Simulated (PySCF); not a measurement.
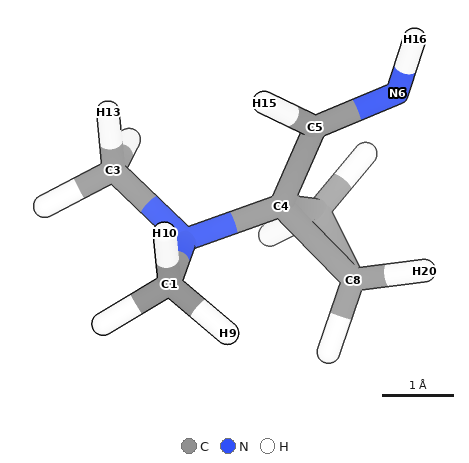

**Figure 1.** The input geometry (stick view, seen at a tilt; atoms are numbered from 1 in the order of the input).

## NMR shielding calculation of C$_{6}$H$_{12}$N$_{2}$

System: C$_{6}$H$_{12}$N$_{2}$.
Method: GIAO B3LYP/pcSseg-1 NMR shielding, non-relativistic, gas phase (PySCF 2.14.0).

The geometry comes from this level: GFN2-xTB. Figures and captions count atoms from 1; the log counts them from 0 in places.

**Input**
```
{"job": {"kind": "nmr", "xc": "B3LYP", "basis": "pcSseg-1", "pop": true}, "charge": 0, "multiplicity": 1}
C     -1.284352    -0.739488    -1.355039
N     -0.964702     0.157370    -0.264974
C     -1.790383    -0.073054     0.901149
C      0.438862     0.243233     0.028176
C      1.131510    -0.950725     0.546027
N      2.350854    -0.913584     0.857150
C      0.928560     1.590671     0.519022
C      1.244507     1.164428    -0.867923
H     -0.607374    -0.546649    -2.184994
H     -1.211923    -1.803702    -1.083669
H     -2.305856    -0.540801    -1.680832
H     -1.508476     0.632562     1.680394
H     -1.704434    -1.093705     1.304778
H     -2.832279     0.098670     0.629984
H      0.499208    -1.847547     0.627846
H      2.739929    -1.788307     1.200617
H      1.722175     1.574177     1.248600
H      0.181045     2.355360     0.658467
H      0.713514     1.635448    -1.680211
H      2.254466     0.856321    -1.087606
```

The first line tells a small driver script what to run in PySCF; the rest is the geometry in Å.

Hardware: 1 CPU thread, shared host.

Launched with:
```bash
OMP_NUM_THREADS=1 python <driver script> task.json out
```

**Output**
```
coarse grid: 16080 points
cycle   1  E = -345.1301336185  dE =  1.055e+00  |g| = 5.426e-01  |ddm| = 3.959e+00
cycle   2  E = -345.0533629731  dE =  7.677e-02  |g| = 8.070e-01  |ddm| = 1.509e+00
cycle   3  E = -345.1982783034  dE = -1.449e-01  |g| = 1.585e-01  |ddm| = 9.562e-01
cycle   4  E = -345.2037404544  dE = -5.462e-03  |g| = 4.555e-02  |ddm| = 1.702e-01
cycle   5  E = -345.2041936777  dE = -4.532e-04  |g| = 1.233e-02  |ddm| = 5.635e-02
cycle   6  E = -345.2042227251  dE = -2.905e-05  |g| = 4.433e-03  |ddm| = 1.459e-02
cycle   7  E = -345.2042265987  dE = -3.874e-06  |g| = 7.095e-04  |ddm| = 4.404e-03
final grid: 153696 points
cycle   8  E = -345.2665368094  dE = -5.773e-05  |g| = 7.917e-03  |ddm| = 4.322e-02
cycle   9  E = -345.2665304592  dE =  6.350e-06  |g| = 9.422e-03  |ddm| = 1.618e-02
cycle  10  E = -345.2665526150  dE = -2.216e-05  |g| = 6.961e-04  |ddm| = 9.242e-03
cycle  11  E = -345.2665526916  dE = -7.662e-08  |g| = 3.771e-04  |ddm| = 8.003e-04
cycle  12  E = -345.2665527192  dE = -2.756e-08  |g| = 1.212e-04  |ddm| = 3.909e-04
cycle  13  E = -345.2665527223  dE = -3.133e-09  |g| = 3.367e-05  |ddm| = 1.366e-04
cycle  14  E = -345.2665527226  dE = -2.337e-10  |g| = 6.860e-06  |ddm| = 3.904e-05
```

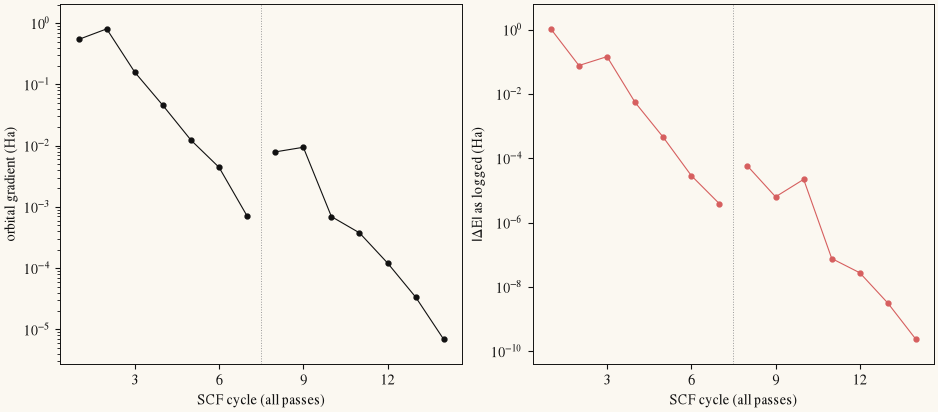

**Figure 2.** Convergence of the self-consistent field: orbital gradient and size of the energy change against the SCF cycle. The dotted line marks the change from a coarse to the final integration grid. The first 7 cycles use a coarse grid, the final grid takes over at cycle 8, and the field converges after 14 cycles in all.

```
converged SCF energy = -345.2665527226

GIAO shielding tensors (ppm)
atom      isotropic    diamagn.    paramagn.     s11        s22        s33       span
  0 C      137.189     246.628    -109.438    114.157    117.693    179.717     65.560
  1 N      217.592     324.230    -106.638    177.839    213.483    261.455     83.616
  2 C      137.291     246.577    -109.286    114.674    117.735    179.465     64.791
  3 C      129.667     251.799    -122.132     91.739    113.008    184.254     92.515
  4 C        3.130     251.807    -248.677   -101.029    -25.347    135.766    236.795
  5 N      -80.112     318.788    -398.899   -414.393    -66.982    241.039    655.432
  6 C      153.711     251.947     -98.236    114.925    167.776    178.433     63.508
  7 C      152.498     251.925     -99.426    111.708    168.022    177.764     66.056
  8 H       29.133      31.711      -2.578     24.266     28.341     34.791     10.525
  9 H       29.272      31.237      -1.965     25.087     27.298     35.432     10.345
 10 H       29.317      30.281      -0.965     25.126     26.440     36.383     11.257
 11 H       29.128      31.637      -2.509     24.248     28.264     34.871     10.622
 12 H       29.295      31.240      -1.946     25.053     27.412     35.418     10.365
 13 H       29.368      30.280      -0.912     25.250     26.446     36.407     11.157
 14 H       22.797      32.872     -10.075     20.689     21.449     26.252      5.563
 15 H       21.540      30.129      -8.590     15.223     24.369     25.027      9.804
 16 H       30.370      32.030      -1.660     25.265     27.341     38.503     13.237
 17 H       30.817      32.281      -1.464     26.014     28.289     38.147     12.133
 18 H       30.787      32.271      -1.484     25.991     28.256     38.114     12.123
 19 H       30.510      31.996      -1.486     25.485     27.547     38.499     13.014
```

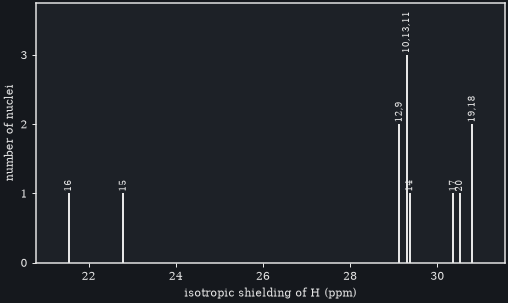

**Figure 3.** Isotropic shieldings of the hydrogen nuclei in this fixed geometry, labelled by atom number; shielding grows to the right, so chemical shift grows to the left. The least shielded is H16 (21.5 ppm), the most shielded H18 (30.8 ppm).

**Summary**

| quantity | value |
| --- | --- |
| outcome | converged |
| total energy | −345.266553 hartree |
| HOMO | −5.95 eV |
| LUMO | −0.35 eV |
| dipole moment | 1.90 D |
| isotropic shielding, C | 3.1 to 153.7 ppm |
| isotropic shielding, N | −80.1 to 217.6 ppm |
| isotropic shielding, H | 21.5 to 30.8 ppm |
| wall time | 30 s |
| peak memory | 1 GiB |

**Remarks**

Settings chosen away from the usual ones: B3LYP/pcSseg-1.

Hardware used: one thread of Arm Neoverse V1. The machine was shared with other jobs.
